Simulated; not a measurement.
**GdCo2B2: geometry relaxation (part 1 of 3)**

- system: GdCo2B2 (5 atoms in the cell)
- method: DFT PBE, scalar-relativistic, plane waves, PAW, spin-polarised

The structure was built on a prototype by a generator; it need not be a known phase. It belongs to a series of runs on one base structure; here: La -> Gd on all its sites, cell and atoms relaxed. Figures and captions count atoms from 1; the log counts them from 0 in places.

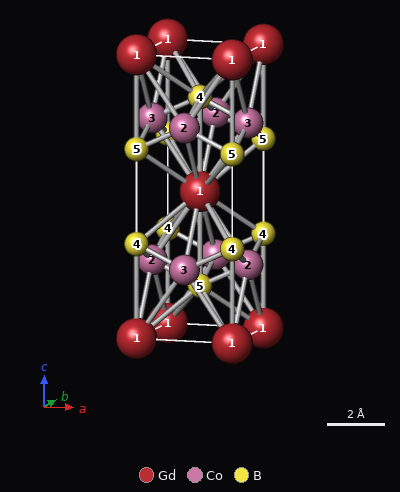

**Figure 1.** The structure as given in the input (ball-and-stick view of the cell 2 times as large as that of the calculation, set on its symmetry axes, seen slightly off an axis; atoms are numbered from 1 in the order of the input). An atom can appear more than once, as a periodic image.

Key numbers:

| quantity | value |
| --- | --- |
| outcome | converged |
| space group (tolerance 0.01 Å) | I4/mmm (139) |
| electrons treated | 58 |
| free energy | −19899.0973 eV |
| Fermi energy | 15.643 eV |
| gap on the k-point mesh | none (metallic) |
| net moment of the cell | 6.99 μB |
| integrated absolute moment | 7.19 μB |
| pressure | −0.16 GPa |
| final volume | 60.69 Å³ |
| largest force (length of the vector) at the end | 0.017 eV/Å |
| final cell | a = 5.421 Å, b = 5.421 Å, c = 5.421 Å, α = 141.72°, β = 141.72°, γ = 55.25° |
| hardware | 8 threads of Arm Neoverse V2, 24 GiB of memory available, shared host |
| wall time | 16 s (CPU time 1.9 min) |
| peak memory | 0.64 GiB |

Notes:

The electronic state found may not be the lowest one.

Input:
```yaml
crystal:
  lattice:
    - [-1.7773413622, 1.7773413622, 5.0751482303]
    - [1.7773413622, -1.7773413622, 5.0751482303]
    - [1.7773413622, 1.7773413622, -5.0751482303]
  atoms:
    - { symbol: Gd, position: [0.0, 0.0, 0.0], spin: 7.67 }
    - { symbol: Co, position: [0.75, 0.25, 0.5] }
    - { symbol: Co, position: [0.25, 0.75, 0.5] }
    - { symbol: B, position: [0.3327601283, 0.3327601283, 0.0] }
    - { symbol: B, position: [0.6672398717, 0.6672398717, 0.0] }
basis:
  ecutwfc: 420
kpoints:
  mp_grid: { grid: [8, 8, 8] }
hamiltonian:
  xc: pbe
scf:
  occupations: { method: gaussian, width: 0.1 }
output:
  forces: true
  stress: true
  eigenvalues: true
  populations: true
  hubbard: { sites: [{ species: Gd, l: f }] }
magnetization:
  spin_polarized: true
relax:
  adjacent_minimum: "off"
  f_tol: 0.05
  max_steps: 50
  cell: { stress_tol: 0.5 }
```

Launch command:
```bash
dft run input.yaml --threads 8 --pin off --max-ram 14336MiB --backend cpu --events-out ev --progress --plain --runs-dir out
```

What the program printed:
```
basis.fft_grid_basis auto: the FFT boxes are laid along the combinations [[1, 0, 1], [0, 1, 1], [0, 0, 1]] of the cell's own vectors, 3.555, 3.555 and 5.663 Å long. The dense box has 24×24×40 points. Along the cell's own vectors, as sized, it would have 40×40×40, 2.78 times as many. Of the 16 symmetry operations that the crystal satisfies within crystal.symmetry.tolerance (time reversal apart; of a slab, those that keep its plane) the dense box along the cell's own vectors carries 16, and the one as laid loses 12 of those. basis.fft_grid_basis: typed keeps the cell's own vectors: state it where this run's energies or levels are differenced outside the engine with another run's, or held beside a run that keeps those vectors.
Gd: projections on atomic orbitals take those of the free atom [Kr 4d10] 4f7 5s2 5p6 5d1 6s2, of charge +0.00 (hamiltonian.pseudopotentials.projection_atoms); the dataset's partial waves leave at most 2.5e-4 of an orbital's norm unspanned inside its sphere
Engine: dft, aarch64-unknown-linux-gnu
Pseudopotentials: kind: paw
Pseudopotential: Gd, paw, valence charge 18, recommended cutoff 420 eV (normal), Gd.paw
Pseudopotential: Co, paw, valence charge 17, recommended cutoff 420 eV (normal), Co.paw
Pseudopotential: B, paw, valence charge 3, recommended cutoff 420 eV (normal), B.paw
Functional definition: PBE
  parameter kappa = 0.804
  parameter beta = 0.06672455060314922
  exchange = pbe_x(kappa = kappa, mu = beta*pi^2/3)
  correlation = pbe_c(beta = beta)
Crystal: 5 atoms, lattice volume = 64.128 Å³
Basis set: ecut = 420 eV, 1265 PW (Γ), FFT grids on a1+a3, a2+a3, a3, exchange–correlation on 48×48×80 points (8 copies of the dense FFT grid, shifted against one another)
Bands: 40, of which v1, the nominal top of the filled ones, is band 29 counted from 1 (28 counted from 0)
Symmetry: 16 space group operations
Space group: I4/mmm (ITA 139), of the structure as read, at distance tolerance 4.0e-5 Å
Magnetic group: BNS 139.531 (UNI 1191), of the structure as read, at distance tolerance 4.0e-5 Å
k-points: 59 of 512
Non-local potential: Gd, projectors of the file, l = 0: 3, l = 1: 2, l = 2: 2, l = 3: 3
Non-local potential: Co, projectors of the file, l = 0: 3, l = 1: 2, l = 2: 3, l = 3: 1
Non-local potential: B, projectors of the file, l = 0: 2, l = 1: 2, l = 2: 1
PAW form: soft (Blöchl's): semilocal exchange-correlation on the pseudo side does not see the compensation charge
PAW one-centre angular grid: Gd, 590 points (default); XC on 64 Gauss nodes
PAW one-centre angular grid: Co, 590 points (default); XC on 64 Gauss nodes
PAW one-centre angular grid: B, 110 points (default); XC on 64 Gauss nodes
Initial density: superposition of atomic densities (chi_scale 0.1, normalization cell, long waves kept (reshape's long-wave potential 0.00 eV rms))
Starting moments: Σ|m| = 7.67 μB on 1 of 5 sites
Initial wavefunctions: pseudopotential atomic-orbital guess
Functional: x = pbe(κ = 0.804, μ = 0.2195149727645171), c = pbe(β = 0.06672455060314922)
SCF iter   1: F=—  HF=-19905.562772 eV  |F-HF|=—  |Δ(HF+E_count)|=         —  Δρ=1.43e-1 (↑1.43e-1 ↓1.39e-1)  dr2=3.61e1  dr2_m=8.78e-2  M=6.920 μB ∫|m|=7.135 μB  β_m=0.30  ethr=3.10e-3  ⟨swp⟩=5.8  Hψ=17443  notcnv=0  defer=3
Mixer restart at iter 1: flushing history
preconditioner: auto → Kerker (q_TF=auto, 2.683 Å⁻¹)  [metal: Δε(μ)=0.017 eV  Ē_g=8.757 eV  σ=0.100 eV  W_gap=0.09  n_scr=24 (ndim 8)  ℏωp=29.3 eV  f_vac=0.000  D(μ)=4.53/eV (n_scr^D=52)]
spin=Collinear: Kerker preconditioning applied to the charge; magnetization (m = ρ↑ − ρ↓) channel mixes plain (no charge-response kernel on spin).
SCF iter   2: F=—  HF=-19895.079288 eV  |F-HF|=—  |Δ(HF+E_count)|=    1.05e1  Δρ=2.69e-2 (↑2.28e-2 ↓2.69e-2)  dr2=1.12e0  dr2_m=7.38e-2  M=6.878 μB ∫|m|=7.057 μB  β_m=0.31  ethr=3.10e-3  ⟨swp⟩=3.1  Hψ=11795  notcnv=0  defer=278
SCF iter   3: F=—  HF=-19895.925552 eV  |F-HF|=—  |Δ(HF+E_count)|=   8.46e-1  Δρ=2.35e-2 (↑1.94e-2 ↓2.35e-2)  dr2=7.74e-1  dr2_m=5.63e-2  M=6.890 μB ∫|m|=7.054 μB  β_m=0.64  ethr=1.93e-3  ⟨swp⟩=3.0  Hψ=8464  notcnv=0  defer=292
SCF iter   4: F=—  HF=-19898.642162 eV  |F-HF|=—  |Δ(HF+E_count)|=    2.72e0  Δρ=3.06e-2 (↑2.92e-2 ↓3.06e-2)  dr2=2.50e0  dr2_m=1.91e-2  M=6.949 μB ∫|m|=7.081 μB  β_m=0.82  ethr=1.33e-3  ⟨swp⟩=3.0  Hψ=8719  notcnv=0  defer=294
SCF iter   5: F=—  HF=-19898.887548 eV  |F-HF|=—  |Δ(HF+E_count)|=   2.45e-1  Δρ=1.59e-2 (↑1.59e-2 ↓1.39e-2)  dr2=2.88e-1  dr2_m=1.14e-3  M=7.020 μB ∫|m|=7.183 μB  β_m=0.91  ethr=1.33e-3  ⟨swp⟩=3.2  Hψ=10701  notcnv=0  defer=333
SCF iter   6: F=—  HF=-19898.943000 eV  |F-HF|=—  |Δ(HF+E_count)|=         —  Δρ=1.01e-2 (↑1.01e-2 ↓7.55e-3)  dr2=1.23e-1  dr2_m=1.79e-3  M=7.015 μB ∫|m|=7.220 μB  β_m=0.91  ethr=4.96e-4  ⟨swp⟩=3.0  Hψ=9637  notcnv=0  defer=359
Mixer restart at iter 6: flushing history
SCF iter   7: F=—  HF=-19899.002007 eV  |F-HF|=—  |Δ(HF+E_count)|=   5.90e-2  Δρ=1.31e-2 (↑1.29e-2 ↓1.31e-2)  dr2=2.24e-1  dr2_m=2.44e-4  M=7.006 μB ∫|m|=7.218 μB  β_m=0.62  ethr=2.12e-4  ⟨swp⟩=2.8  Hψ=9702  notcnv=0  defer=359
SCF iter   8: F=—  HF=-19898.938072 eV  |F-HF|=—  |Δ(HF+E_count)|=   6.39e-2  Δρ=1.49e-3 (↑1.32e-3 ↓1.49e-3)  dr2=4.67e-3  dr2_m=8.26e-5  M=7.008 μB ∫|m|=7.226 μB  β_m=0.69  ethr=2.12e-4  ⟨swp⟩=3.0  Hψ=9419  notcnv=0  defer=361
SCF iter   9: F=—  HF=-19898.937994 eV  |F-HF|=—  |Δ(HF+E_count)|=   7.74e-5  Δρ=6.53e-4 (↑5.73e-4 ↓6.53e-4)  dr2=4.70e-4  dr2_m=1.24e-4  M=7.008 μB ∫|m|=7.226 μB  β_m=0.69  ethr=8.06e-6  ⟨swp⟩=2.0  Hψ=7901  notcnv=0  defer=361
SCF iter  10: F=—  HF=-19898.937869 eV  |F-HF|=—  |Δ(HF+E_count)|=   1.25e-4  Δρ=6.17e-4 (↑4.25e-4 ↓6.17e-4)  dr2=2.97e-4  dr2_m=2.19e-5  M=7.006 μB ∫|m|=7.225 μB  β_m=0.84  ethr=8.11e-7  ⟨swp⟩=2.0  Hψ=7467  notcnv=0  defer=361
SCF iter  11: F=—  HF=-19898.937850 eV  |F-HF|=—  |Δ(HF+E_count)|=   1.94e-5  Δρ=2.66e-4 (↑1.99e-4 ↓2.66e-4)  dr2=5.82e-5  dr2_m=4.74e-6  M=7.005 μB ∫|m|=7.225 μB  β_m=0.85  ethr=5.12e-7  ⟨swp⟩=2.6  Hψ=8286  notcnv=0  defer=361
SCF iter  12: F=—  HF=-19898.937835 eV  |F-HF|=—  |Δ(HF+E_count)|=   1.49e-5  Δρ=4.63e-5 (↑3.10e-5 ↓4.63e-5)  dr2=2.48e-6  dr2_m=2.32e-7  M=7.004 μB ∫|m|=7.225 μB  β_m=0.93  ethr=1.00e-7  ⟨swp⟩=2.0  Hψ=6644  notcnv=0  defer=361
SCF iter  13: F=—  HF=-19898.937834 eV  |F-HF|=—  |Δ(HF+E_count)|=   6.32e-7  Δρ=1.75e-5 (↑1.68e-5 ↓1.75e-5)  dr2=6.53e-7  dr2_m=2.50e-9  M=7.004 μB ∫|m|=7.225 μB  β_m=0.96  ethr=4.28e-9  ⟨swp⟩=2.0  Hψ=8112  notcnv=0  defer=361
SCF iter  14: F=—  HF=-19898.937834 eV  |F-HF|=—  |Δ(HF+E_count)|=   8.48e-8  Δρ=1.11e-5 (↑9.43e-6 ↓1.11e-5)  dr2=2.14e-7  dr2_m=9.67e-10  M=7.004 μB ∫|m|=7.225 μB  β_m=0.98  ethr=1.13e-9  ⟨swp⟩=1.7  Hψ=6011  notcnv=0  defer=361
SCF iter  15: F=—  HF=-19898.937834 eV  |F-HF|=—  |Δ(HF+E_count)|=   2.49e-8  Δρ=4.22e-6 (↑4.22e-6 ↓3.06e-6)  dr2=2.39e-8  dr2_m=6.44e-10  M=7.004 μB ∫|m|=7.225 μB  β_m=0.99  ethr=3.69e-10  ⟨swp⟩=2.0  Hψ=6099  notcnv=0  defer=361
SCF iter  16: F=-19898.937834 eV  HF=-19898.937834 eV  |F-HF|=2.16e-9  |Δ(HF+E_count)|=   4.26e-9  Δρ=1.20e-6 (↑1.20e-6 ↓1.17e-6)  dr2=3.07e-9  dr2_m=7.18e-11  M=7.004 μB ∫|m|=7.225 μB  ethr=4.12e-11  ⟨swp⟩=8.6  Hψ=18160  notcnv=0
SCF 1 converged in 16 iterations: F = -19898.937834 eV  dr2 = 3.07e-9
  greatest PAW one-centre occupation: 1.000 electrons in one spin orbital (limit 2), on the Co atom at site 2 (counted from 0), in its partial waves of l = 0
relax step   1: F+E_penalty+E_count = -19898.93783411 eV  Δ(F+E_penalty+E_count) = +0.000e0 eV  max|allowed force component| = 6.861e-1 eV/Å  Δτ_max = 0.0000 Å  P = -2.619 GPa  Ω = 64.128 Å³  (16 SCF iters, dr2 threshold 1.00e-7 eV, accepted)
Crystal: 5 atoms, lattice volume = 60.589 Å³
Basis set: ecut = 420 eV, 1161 PW (Γ), FFT grids on a1+a3, a2+a3, a3, exchange–correlation on 48×48×80 points (8 copies of the dense FFT grid, shifted against one another)
Initial density: handed on by an earlier stage of this run
Starting moments: Σ|m| = 7.67 μB on 1 of 5 sites; this step starts from the density that it was given
Initial wavefunctions: those handed on with the density
iter 1 solved again at ethr=2.39e-4 eV; its pass at ethr=3.10e-3 eV (dr2=1.39e-1 eV) is discarded
SCF iter   1: F=—  HF=-19899.074582 eV  |F-HF|=—  |Δ(HF+E_count)|=         —  Δρ=1.33e-2 (↑1.12e-2 ↓1.33e-2)  dr2=1.39e-1  dr2_m=4.27e-2  M=7.005 μB ∫|m|=7.237 μB  β_m=0.30  ethr=2.39e-4  ⟨swp⟩=1.2  Hψ=26912  notcnv=0
preconditioner: auto → Kerker (q_TF=auto, 2.709 Å⁻¹)  [metal: Δε(μ)=0.023 eV  Ē_g=8.776 eV  σ=0.100 eV  W_gap=0.13  n_scr=24 (ndim 8)  ℏωp=30.2 eV  f_vac=0.000  D(μ)=1.78/eV (n_scr^D=10)]
spin=Collinear: Kerker preconditioning applied to the charge; magnetization (m = ρ↑ − ρ↓) channel mixes plain (no charge-response kernel on spin).
SCF iter   2: F=—  HF=-19899.062666 eV  |F-HF|=—  |Δ(HF+E_count)|=   1.19e-2  Δρ=8.09e-3 (↑5.92e-3 ↓8.09e-3)  dr2=1.58e-2  dr2_m=2.39e-2  M=7.001 μB ∫|m|=7.229 μB  β_m=0.38  ethr=2.39e-4  ⟨swp⟩=2.0  Hψ=7592  notcnv=0
SCF iter   3: F=—  HF=-19899.067590 eV  |F-HF|=—  |Δ(HF+E_count)|=   4.92e-3  Δρ=4.59e-3 (↑3.62e-3 ↓4.59e-3)  dr2=5.30e-3  dr2_m=8.20e-3  M=6.996 μB ∫|m|=7.221 μB  β_m=0.55  ethr=2.72e-5  ⟨swp⟩=2.1  Hψ=8447  notcnv=0
SCF iter   4: F=—  HF=-19899.071767 eV  |F-HF|=—  |Δ(HF+E_count)|=   4.18e-3  Δρ=1.79e-3 (↑1.79e-3 ↓1.43e-3)  dr2=5.17e-3  dr2_m=8.40e-5  M=6.989 μB ∫|m|=7.209 μB  β_m=0.62  ethr=9.15e-6  ⟨swp⟩=2.0  Hψ=8162  notcnv=0
SCF iter   5: F=—  HF=-19899.071830 eV  |F-HF|=—  |Δ(HF+E_count)|=   6.26e-5  Δρ=8.16e-4 (↑8.16e-4 ↓5.68e-4)  dr2=1.31e-3  dr2_m=1.87e-5  M=6.988 μB ∫|m|=7.206 μB  β_m=0.66  ethr=8.92e-6  ⟨swp⟩=2.0  Hψ=6752  notcnv=0
SCF iter   6: F=—  HF=-19899.071622 eV  |F-HF|=—  |Δ(HF+E_count)|=   2.08e-4  Δρ=4.18e-4 (↑3.56e-4 ↓4.18e-4)  dr2=1.82e-4  dr2_m=1.72e-6  M=6.987 μB ∫|m|=7.204 μB  β_m=0.83  ethr=2.27e-6  ⟨swp⟩=2.0  Hψ=7081  notcnv=0
SCF iter   7: F=—  HF=-19899.071704 eV  |F-HF|=—  |Δ(HF+E_count)|=   8.20e-5  Δρ=1.34e-4 (↑1.09e-4 ↓1.34e-4)  dr2=2.23e-5  dr2_m=5.33e-7  M=6.986 μB ∫|m|=7.203 μB  β_m=0.91  ethr=3.14e-7  ⟨swp⟩=2.0  Hψ=7101  notcnv=0
SCF iter   8: F=—  HF=-19899.071702 eV  |F-HF|=—  |Δ(HF+E_count)|=   2.25e-6  Δρ=4.70e-5 (↑4.70e-5 ↓4.11e-5)  dr2=4.04e-6  dr2_m=7.11e-8  M=6.986 μB ∫|m|=7.202 μB  β_m=0.96  ethr=3.85e-8  ⟨swp⟩=2.0  Hψ=7941  notcnv=0
SCF iter   9: F=—  HF=-19899.071701 eV  |F-HF|=—  |Δ(HF+E_count)|=   3.64e-7  Δρ=1.48e-5 (↑1.48e-5 ↓1.30e-5)  dr2=2.94e-7  dr2_m=9.11e-10  M=6.986 μB ∫|m|=7.202 μB  β_m=0.98  ethr=6.97e-9  ⟨swp⟩=2.0  Hψ=7358  notcnv=0
SCF iter  10: F=-19899.071701 eV  HF=-19899.071701 eV  |F-HF|=1.58e-7  |Δ(HF+E_count)|=   1.13e-8  Δρ=1.13e-5 (↑4.56e-6 ↓1.13e-5)  dr2=1.72e-7  dr2_m=1.42e-8  M=6.986 μB ∫|m|=7.202 μB  ethr=5.07e-10  ⟨swp⟩=6.0  Hψ=21609  notcnv=0
the search or the solves at the SCF's close seem to have found levels that the self-consistency loop had missed (the run counts 2). By its estimate they hold under 1e-12 electrons; where the run keeps them, the occupations were computed again with them
SCF 2 converged in 10 iterations: F = -19899.071701 eV  dr2 = 1.72e-7
relax step   2: F+E_penalty+E_count = -19899.07170118 eV  Δ(F+E_penalty+E_count) = -1.339e-1 eV  max|allowed force component| = 5.083e-1 eV/Å  Δτ_max = 0.0665 Å  P = +2.689 GPa  Ω = 60.589 Å³  energy of the carried Pulay correction = +3.478e-3 eV  (10 SCF iters, dr2 threshold 5.00e-7 eV, accepted)
Crystal: 5 atoms, lattice volume = 60.417 Å³
iter 1 solved again at ethr=3.52e-6 eV; its pass at ethr=3.10e-3 eV (dr2=2.04e-3 eV) is discarded
SCF iter   1: F=—  HF=-19899.089837 eV  |F-HF|=—  |Δ(HF+E_count)|=         —  Δρ=1.51e-3 (↑1.42e-3 ↓1.51e-3)  dr2=2.19e-3  dr2_m=4.47e-4  M=6.990 μB ∫|m|=7.197 μB  β_m=0.65  ethr=3.52e-6  ⟨swp⟩=2.6  Hψ=22362  notcnv=0
preconditioner: auto → Kerker (q_TF=auto, 2.710 Å⁻¹)  [metal: Δε(μ)=0.017 eV  Ē_g=8.758 eV  σ=0.100 eV  W_gap=0.09  n_scr=24 (ndim 8)  ℏωp=30.2 eV  f_vac=0.000  D(μ)=1.73/eV (n_scr^D=10)]
spin=Collinear: Kerker preconditioning applied to the charge; magnetization (m = ρ↑ − ρ↓) channel mixes plain (no charge-response kernel on spin).
SCF iter   2: F=—  HF=-19899.089269 eV  |F-HF|=—  |Δ(HF+E_count)|=   5.68e-4  Δρ=9.54e-4 (↑8.49e-4 ↓9.54e-4)  dr2=1.04e-3  dr2_m=8.39e-5  M=6.989 μB ∫|m|=7.196 μB  β_m=0.46  ethr=3.52e-6  ⟨swp⟩=2.4  Hψ=7610  notcnv=0
SCF iter   3: F=—  HF=-19899.089661 eV  |F-HF|=—  |Δ(HF+E_count)|=   3.92e-4  Δρ=4.69e-4 (↑4.07e-4 ↓4.69e-4)  dr2=3.69e-4  dr2_m=4.31e-5  M=6.989 μB ∫|m|=7.196 μB  β_m=0.66  ethr=1.79e-6  ⟨swp⟩=2.1  Hψ=6691  notcnv=0
SCF iter   4: F=—  HF=-19899.090054 eV  |F-HF|=—  |Δ(HF+E_count)|=   3.93e-4  Δρ=3.33e-4 (↑3.12e-4 ↓3.33e-4)  dr2=3.85e-4  dr2_m=1.91e-7  M=6.989 μB ∫|m|=7.196 μB  β_m=0.83  ethr=6.35e-7  ⟨swp⟩=2.1  Hψ=7245  notcnv=0
SCF iter   5: F=—  HF=-19899.090121 eV  |F-HF|=—  |Δ(HF+E_count)|=   6.70e-5  Δρ=1.38e-4 (↑1.38e-4 ↓1.28e-4)  dr2=6.26e-5  dr2_m=8.05e-8  M=6.988 μB ∫|m|=7.196 μB  β_m=0.91  ethr=6.35e-7  ⟨swp⟩=2.0  Hψ=6991  notcnv=0
SCF iter   6: F=—  HF=-19899.090120 eV  |F-HF|=—  |Δ(HF+E_count)|=   1.46e-6  Δρ=9.17e-5 (↑9.17e-5 ↓5.67e-5)  dr2=1.24e-5  dr2_m=2.35e-7  M=6.988 μB ∫|m|=7.195 μB  β_m=0.77  ethr=1.08e-7  ⟨swp⟩=2.0  Hψ=7408  notcnv=0
SCF iter   7: F=—  HF=-19899.090116 eV  |F-HF|=—  |Δ(HF+E_count)|=   4.14e-6  Δρ=3.73e-5 (↑3.73e-5 ↓3.05e-5)  dr2=2.11e-6  dr2_m=6.82e-8  M=6.988 μB ∫|m|=7.195 μB  β_m=0.86  ethr=2.14e-8  ⟨swp⟩=2.6  Hψ=7777  notcnv=0
SCF iter   8: F=—  HF=-19899.090117 eV  |F-HF|=—  |Δ(HF+E_count)|=   8.56e-7  Δρ=1.33e-5 (↑1.01e-5 ↓1.33e-5)  dr2=3.32e-7  dr2_m=1.71e-8  M=6.988 μB ∫|m|=7.195 μB  β_m=0.93  ethr=3.63e-9  ⟨swp⟩=2.0  Hψ=7763  notcnv=0
SCF iter   9: F=—  HF=-19899.090117 eV  |F-HF|=—  |Δ(HF+E_count)|=   8.25e-7  Δρ=1.25e-5 (↑1.25e-5 ↓1.25e-5)  dr2=2.84e-7  dr2_m=5.04e-10  M=6.988 μB ∫|m|=7.195 μB  β_m=0.96  ethr=5.73e-10  ⟨swp⟩=2.1  Hψ=7341  notcnv=0
SCF iter  10: F=-19899.090118 eV  HF=-19899.090118 eV  |F-HF|=2.05e-8  |Δ(HF+E_count)|=   1.67e-7  Δρ=3.88e-6 (↑2.67e-6 ↓3.88e-6)  dr2=2.52e-8  dr2_m=9.80e-10  M=6.988 μB ∫|m|=7.195 μB  ethr=4.90e-10  ⟨swp⟩=4.1  Hψ=21772  notcnv=0
SCF 3 converged in 10 iterations: F = -19899.090118 eV  dr2 = 2.52e-8
relax step   3: F+E_penalty+E_count = -19899.09011761 eV  Δ(F+E_penalty+E_count) = -1.842e-2 eV  max|allowed force component| = 2.993e-1 eV/Å  Δτ_max = 0.0246 Å  P = +1.916 GPa  Ω = 60.417 Å³  energy of the carried Pulay correction = +3.652e-3 eV  (10 SCF iters, dr2 threshold 5.00e-7 eV, accepted)
Crystal: 5 atoms, lattice volume = 60.694 Å³
iter 1 solved again at ethr=1.52e-5 eV; its pass at ethr=3.10e-3 eV (dr2=8.79e-3 eV) is discarded
```
